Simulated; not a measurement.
# NaI: a phonon dispersion with imaginary modes

NaI, cubic, space group Pm3̄m (No. 221); a = 3.987 Å. The phonons were computed with PBEsol from force constants that density-functional perturbation theory gave on 4 × 4 × 4 wavevectors, at the computed lattice constants.

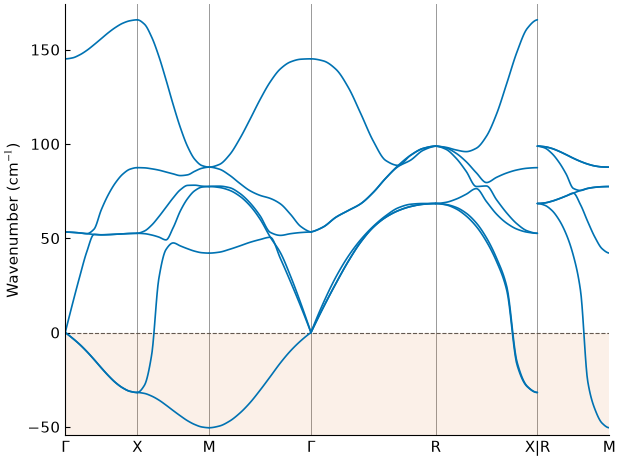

Imaginary frequencies are drawn below zero, as usual. Two branches dip below zero; the softest mode has 50.5i cm⁻¹, at M. In the harmonic approximation the energy therefore falls when the atoms are displaced along that mode, so this structure of NaI isn't a minimum of the energy with PBEsol. In it I has 100 % of the kinetic energy. Interpolated over the whole Brillouin zone, roughly 10 % of the modes are imaginary.

The structure was drawn up for calculations; no measured crystal of this kind stands behind it.

Measured cost: 93 s on 4 threads of Intel Xeon Platinum 8375C at 2.90GHz (Ice Lake), shared host (DFPT phonons, PBEsol, NaI, 2 atoms, k-mesh 8×8×8, cutoff 420 eV, q-mesh 4×4×4).
